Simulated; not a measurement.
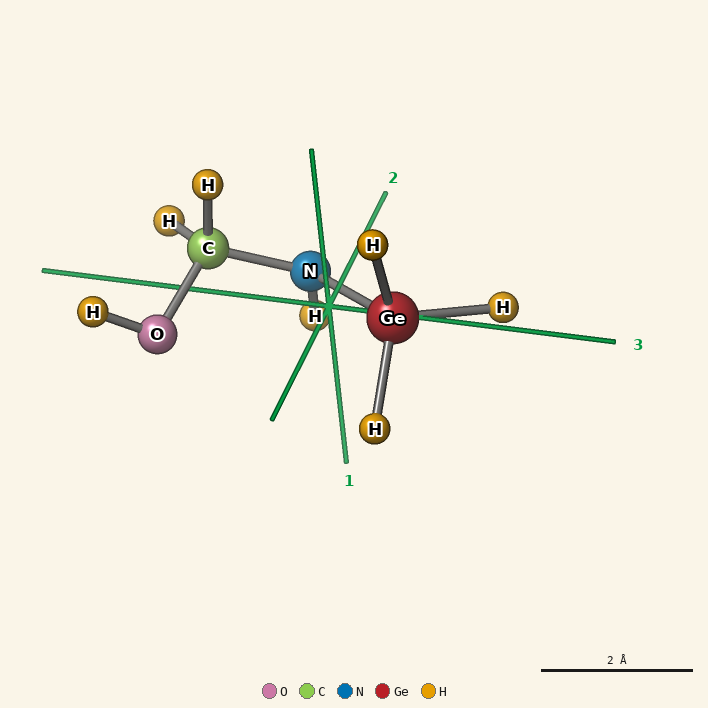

The three principal axes of inertia are drawn and numbered. Atoms fade into the background with distance from the viewer. The computed structure is the end point of a PBE-D4/def2-SVP optimisation. No frequency run is at hand to confirm it as a minimum. Masses are those of the most abundant isotopes; constants are for the rigid equilibrium geometry.

Which line is the a axis (least moment of inertia), which b and which c?

Answer. a is line 3, b is line 2, c is line 1; the moments are 43.8, 217, 242 u Å².

What kind of rotor is it, and what are its rotational constants in GHz?

Answer. An asymmetric top (C1): A = 11.5, B = 2.33, C = 2.09 GHz. Ray's parameter κ is −0.95, close to the prolate limit.

Run time: the calculation behind this (11 atoms in its input) needed 38 s of wall time on 4 threads of Arm Neoverse V1. The host was shared, and the program was a development build.
